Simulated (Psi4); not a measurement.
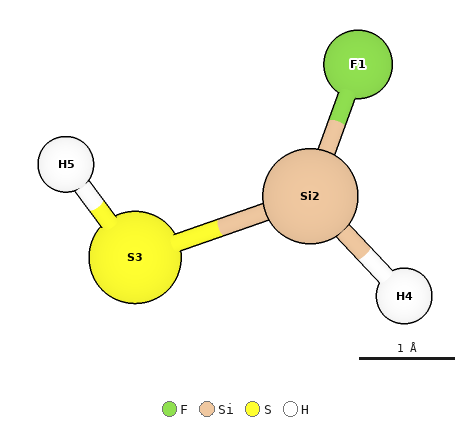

Figure 1. The input geometry (ball-and-stick view, seen on its broad side; atoms are numbered from 1 in the order of the input).

Single-point calculation, with input and output: SiH$_{2}$SF

SiH$_{2}$SF, multiplicity 2, SMILES F[SiH]S, computed with HF/6-311+G**, UHF (Psi4 1.11).

The geometry comes from this level: PBE0-D4/def2-TZVP.

Input file (fh2ssi.inp):
```
memory 1600 MB

molecule molecule1 {
  0 2
  F     -1.242300    -0.527200     1.134200
  Si    -0.629400    -0.168000    -0.303300
  S      1.400700     0.438500    -0.191800
  H     -0.621800    -1.416500    -1.115500
  H      1.142700     1.599500     0.435000
  symmetry c1
}

set basis 6-311+G**
set reference uhf
set scf_type df
set scf_initial_accelerator none

e, wfn = energy('scf', return_wfn=True)
print_variables()
```

Machine: 1 thread of Intel Xeon (Sapphire Rapids), 16 GiB of memory available, shared host.

Run as:
```bash
psi4 -n 1 fh2ssi.inp fh2ssi.out
```

What the program printed:
```
Psi4 1.11 release

   => Loading Basis Set <=

    Name: 6-311+G**
    Role: ORBITAL
    Keyword: BASIS

         ---------------------------------------------------------
                                   SCF
                              UHF Reference
                        1 Threads,   1525 MiB Core
         ---------------------------------------------------------

  ==> Geometry <==

    Molecular point group: c1
    Full point group: C1

    Geometry (in Angstrom), charge = 0, multiplicity = 2:

       Center              X                  Y                   Z               Mass
    ------------   -----------------  -----------------  -----------------  -----------------
         F           -1.292913981266    -0.520877404589     1.057071991713    18.998403162730
         SI          -0.680013981266    -0.161677404589    -0.380428008287    27.976926534650
         S            1.350086018734     0.444822595411    -0.268928008287    31.972071174400
         H           -0.672413981266    -1.410177404589    -1.192628008287     1.007825032230
         H            1.092086018734     1.605822595411     0.357871991713     1.007825032230

  Running in c1 symmetry.

  Rotational constants: A =      0.75549  B =      0.12863  C =      0.11404 [cm^-1]
  Rotational constants: A =  22648.87382  B =   3856.10209  C =   3418.85291 [MHz]
  Nuclear repulsion =  142.484404698713689

  Charge       = 0
  Multiplicity = 2
  Electrons    = 41
  Nalpha       = 21
  Nbeta        = 20

  ==> Algorithm <==

  SCF Algorithm Type is DF.
  DIIS enabled.
  MOM disabled.
  Fractional occupation disabled.
  Guess Type is SAD.
  Energy threshold   = 1.00e-06
  Density threshold  = 1.00e-06
  Integral threshold = 1.00e-12

  ==> Primary Basis <==

  Basis Set: 6-311+G**
    Blend: 6-311+G**
    Number of shells: 46
    Number of basis functions: 94
    Number of Cartesian functions: 97
    Spherical Harmonics?: true
    Max angular momentum: 2

   => Loading Basis Set <=

    Name: (6-311+G** AUX)
    Role: JKFIT
    Keyword: DF_BASIS_SCF

  ==> Integral Setup <==

  DFHelper Memory: AOs need 0.032 GiB; user supplied 1.118 GiB.
  SCF_SUBTYPE=INCORE selected. In-core MEM_DF algorithm will be used.
  Using in-core AOs.

  ==> MemDFJK: Density-Fitted J/K Matrices <==

    J tasked:                   Yes
    K tasked:                   Yes
    wK tasked:                   No
    Memory [MiB]:              1144
    Algorithm:                 Core
    Schwarz Cutoff:           1E-12
    Mask sparsity (%):       4.4138
    Fitting Condition:        1E-10

   => Auxiliary Basis Set <=

  Basis Set: (6-311+G** AUX)
    Blend: HEAVY-AUG-CC-PVTZ-JKFIT
    Number of shells: 134
    Number of basis functions: 456
    Number of Cartesian functions: 561
    Spherical Harmonics?: true
    Max angular momentum: 4

  Minimum eigenvalue in the overlap matrix is 2.0763425436E-03.
  Reciprocal condition number of the overlap matrix is 3.2779933366E-04.
    Using symmetric orthogonalization.

  ==> Pre-Iterations <==

  SCF Guess: Superposition of Atomic Densities via on-the-fly atomic UHF (no occupation information).

   -------------------------
    Irrep   Nso     Nmo
   -------------------------
     A         94      94
   -------------------------
    Total      94      94
   -------------------------

  ==> Iterations <==

                           Total Energy        Delta E     RMS |[F,P]|

   @DF-UHF iter SAD:  -786.50296214683419   -7.86503e+02   0.00000e+00
   @DF-UHF iter   1:  -787.08179694672106   -5.78835e-01   4.48634e-03 DIIS
   @DF-UHF iter   2:  -787.13547493909414   -5.36780e-02   2.51582e-03 DIIS
   @DF-UHF iter   3:  -787.15161000986177   -1.61351e-02   4.42647e-04 DIIS
   @DF-UHF iter   4:  -787.15310802753811   -1.49802e-03   1.53322e-04 DIIS
   @DF-UHF iter   5:  -787.15343270251810   -3.24675e-04   4.27248e-05 DIIS
   @DF-UHF iter   6:  -787.15346334608523   -3.06436e-05   1.62563e-05 DIIS
   @DF-UHF iter   7:  -787.15346819062529   -4.84454e-06   6.41301e-06 DIIS
   @DF-UHF iter   8:  -787.15346920959894   -1.01897e-06   2.32043e-06 DIIS
   @DF-UHF iter   9:  -787.15346935019159   -1.40593e-07   8.38523e-07 DIIS
  Energy and wave function converged.

  ==> Post-Iterations <==

   @Spin Contamination Metric:   4.230147780E-03
   @S^2 Expected:                7.500000000E-01
   @S^2 Observed:                7.542301478E-01
   @S   Expected:                5.000000000E-01
   @S   Observed:                5.000000000E-01

    Orbital Energies [Eh]
    ---------------------

    Alpha Occupied:

       1A    -91.972304     2A    -68.862580     3A    -26.298264
       4A     -8.976474     5A     -6.659689     6A     -6.657890
       7A     -6.655960     8A     -6.204596     9A     -4.316077
      10A     -4.308854    11A     -4.307389    12A     -1.603021
      13A     -0.997583    14A     -0.776429    15A     -0.686069
      16A     -0.676359    17A     -0.638271    18A     -0.548619
      19A     -0.489580    20A     -0.415376    21A     -0.353053

    Alpha Virtual:

      22A      0.054615    23A      0.064961    24A      0.069636
      25A      0.077952    26A      0.102142    27A      0.112508
      28A      0.115757    29A      0.145029    30A      0.153970
      31A      0.169928    32A      0.195007    33A      0.210682
      34A      0.327371    35A      0.344855    36A      0.353347
      37A      0.371546    38A      0.375565    39A      0.407815
      40A      0.428010    41A      0.436744    42A      0.460356
      43A      0.487855    44A      0.524118    45A      0.557410
      46A      0.609142    47A      0.735841    48A      0.764883
      49A      0.844795    50A      0.872423    51A      0.936253
      52A      0.949738    53A      1.022631    54A      1.093508
      55A      1.169958    56A      1.221301    57A      1.352710
      58A      1.409413    59A      1.434212    60A      1.534942
      61A      1.569824    62A      1.619547    63A      1.657023
      64A      1.686474    65A      1.714592    66A      1.757197
      67A      1.790676    68A      1.993199    69A      2.001706
      70A      2.146343    71A      2.259758    72A      2.292862
      73A      2.412350    74A      2.889281    75A      2.913834
      76A      4.207419    77A      4.210378    78A      4.259263
      79A      4.269459    80A      4.581563    81A      6.031517
      82A      6.931927    83A      6.944717    84A      6.984893
      85A      8.457368    86A     12.137030    87A     12.204642
      88A     12.285485    89A     18.385116    90A     18.432909
      91A     18.470885    92A     68.763037    93A    143.770716
      94A    192.318038

    Beta Occupied:

       1A    -91.971226     2A    -68.855981     3A    -26.294699
       4A     -8.975421     5A     -6.657674     6A     -6.656159
       7A     -6.654056     8A     -6.194942     9A     -4.305192
      10A     -4.303584    11A     -4.294755    12A     -1.592907
      13A     -0.987673    14A     -0.754666    15A     -0.674066
      16A     -0.662166    17A     -0.617607    18A     -0.530680
      19A     -0.466890    20A     -0.402368

    Beta Virtual:

      21A      0.016417    22A      0.058924    23A      0.070834
      24A      0.075961    25A      0.089343    26A      0.105758
      27A      0.114144    28A      0.120736    29A      0.162368
      30A      0.170026    31A      0.186228    32A      0.202978
      33A      0.222971    34A      0.331887    35A      0.350800
      36A      0.373368    37A      0.377817    38A      0.388090
      39A      0.418278    40A      0.434060    41A      0.448915
      42A      0.468552    43A      0.496378    44A      0.534380
      45A      0.568695    46A      0.625866    47A      0.770200
      48A      0.787673    49A      0.879571    50A      0.885156
      51A      0.941194    52A      0.971979    53A      1.034899
      54A      1.107266    55A      1.183960    56A      1.224928
      57A      1.359804    58A      1.439138    59A      1.453170
      60A      1.547383    61A      1.576276    62A      1.625467
      63A      1.661700    64A      1.694279    65A      1.716249
      66A      1.763744    67A      1.797946    68A      1.996278
      69A      2.003366    70A      2.152373    71A      2.264336
      72A      2.301054    73A      2.414304    74A      2.890852
      75A      2.922577    76A      4.212199    77A      4.215612
      78A      4.266663    79A      4.273538    80A      4.587849
      81A      6.044486    82A      6.938596    83A      6.946738
      84A      6.989797    85A      8.459015    86A     12.152889
      87A     12.208564    88A     12.288042    89A     18.386667
      90A     18.433248    91A     18.474091    92A     68.765186
      93A    143.776308    94A    192.318636

    Final Occupation by Irrep:
              A
    DOCC [    20 ]
    SOCC [     1 ]
    NA   [    21 ]
    NB   [    20 ]

  @DF-UHF Final Energy:  -787.15346935019159

   => Energetics <=

    Nuclear Repulsion Energy =            142.4844046987136892
    One-Electron Energy =               -1375.0185207196961983
    Two-Electron Energy =                 445.3806466707909522
    Total Energy =                       -787.1534693501915854

  UHF NO Occupations:
  HONO-2 :   19  A 1.9997377
  HONO-1 :   20  A 1.9984276
  HONO-0 :   21  A 1.0000000
  LUNO+0 :   22  A 0.0015724
  LUNO+1 :   23  A 0.0002623
  LUNO+2 :   24  A 0.0001313
  LUNO+3 :   25  A 0.0000839

Computation Completed

Properties will be evaluated at   0.000000,   0.000000,   0.000000 [a0]

Properties computed using the SCF density matrix

 Multipole Moments:

 ------------------------------------------------------------------------------------
     Multipole            Electronic (a.u.)      Nuclear  (a.u.)        Total (a.u.)
 ------------------------------------------------------------------------------------

 L = 1.  Multiply by 2.5417464519 to convert [e a0] to [Debye]
 Dipole X            :         -1.7978219            1.6339078           -0.1639141
 Dipole Y            :         -0.2505274            0.6829969            0.4324695
 Dipole Z            :          1.3697125           -1.7951422           -0.4254297
 Magnitude           :                                                    0.6284013

 ------------------------------------------------------------------------------------

	total time  =          1 seconds =       0.02 minutes

  Variable Map:
  ----------------------------------------------------------------------------
  "CURRENT ENERGY"           =>    -787.153469350192
  "CURRENT REFERENCE ENERGY" =>    -787.153469350192
  "DD SOLVATION ENERGY"      =>       0.000000000000
  "HF KINETIC ENERGY"        =>     787.095740625975
  "HF POTENTIAL ENERGY"      =>   -1574.249209976167
  "HF TOTAL ENERGY"          =>    -787.153469350192
  "HF VIRIAL RATIO"          =>       2.000073343967
  "NUCLEAR REPULSION ENERGY" =>     142.484404698714
  "ONE-ELECTRON ENERGY"      =>   -1375.018520719696
  "PCM POLARIZATION ENERGY"  =>       0.000000000000
  "PE ENERGY"                =>       0.000000000000
  "SCF ITERATION ENERGY"     =>    -787.153469350192
  "SCF ITERATIONS"           =>       9.000000000000
  "SCF TOTAL ENERGY"         =>    -787.153469350192
  "TWO-ELECTRON ENERGY"      =>     445.380646670791

  Array Variable Map:
  ----------------------------------------------------------------------------
  "CURRENT DIPOLE"           =>      -0.163914115143 ... -0.425429709319 1 by 3
  "SCF DIPOLE"               =>      -0.163914115143 ... -0.425429709319 1 by 3
  "SCF TOTAL ENERGIES"       =>    -786.502962146834 ... -787.153469350192 1 by 10

    Psi4 run time: 0:00:00.95
```

Results in brief:

- outcome: converged
- total energy: −787.153469 hartree
- basis functions: 94
- ⟨S²⟩: 0.754
- dipole moment: 1.60 D
- wall time: 2.1 s
- peak memory: 0.2 GiB
